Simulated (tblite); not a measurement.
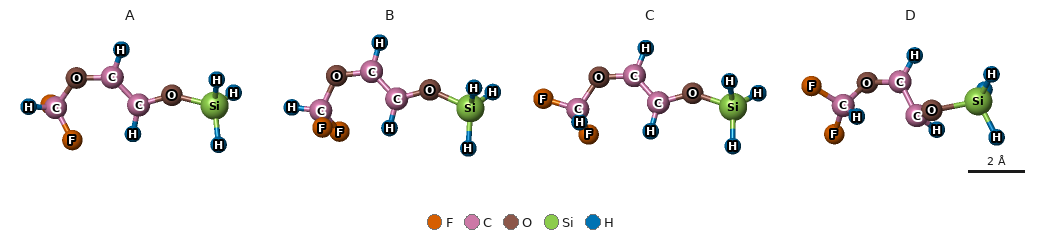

4 geometries from one relaxation of C₃H₆F₂O₂Si (charge +1, multiplicity 2), in shuffled order. The picture is a ball-and-stick view, seen at a tilt.

All numbers below come from GFN2-xTB geometry optimisation, gas phase in tblite. 

**Order the frames from highest to lowest energy.**

D, C, A, B. They are steps 0, 49, 136, 197, at +83.1 kcal/mol, +8.16 kcal/mol, +4.59 kcal/mol relative to the last. The atom that moves furthest after the best rigid fit is an F atom (2.76 Å). Largest moves by element: F 2.76 Å, H 2.15 Å, O 1.32 Å, C 0.61 Å, Si 0.53 Å. Some distances before and after: C–Si 2.501 → 2.803 Å, C–O 1.395 → 1.291 Å, C–C 1.483 → 1.382 Å, C–O 1.388 → 1.321 Å. Bond angles that change, for instance: C–O–Si 105.7° → 142.0°, C–O–C 106.7° → 121.3°, O–Si–H 110.6° → 96.9°. Among other motions, groups turn about O–Si by about 95°, C–O by about 45°. After 197 geometry steps the energy has fallen by 83.1 kcal/mol.

The GFN2-xTB geometry optimisation behind this (14 atoms in its input) took 1.1 s of wall time on one thread of Arm Neoverse V2, with a peak memory of 0.18 GiB. The host was shared with other jobs.
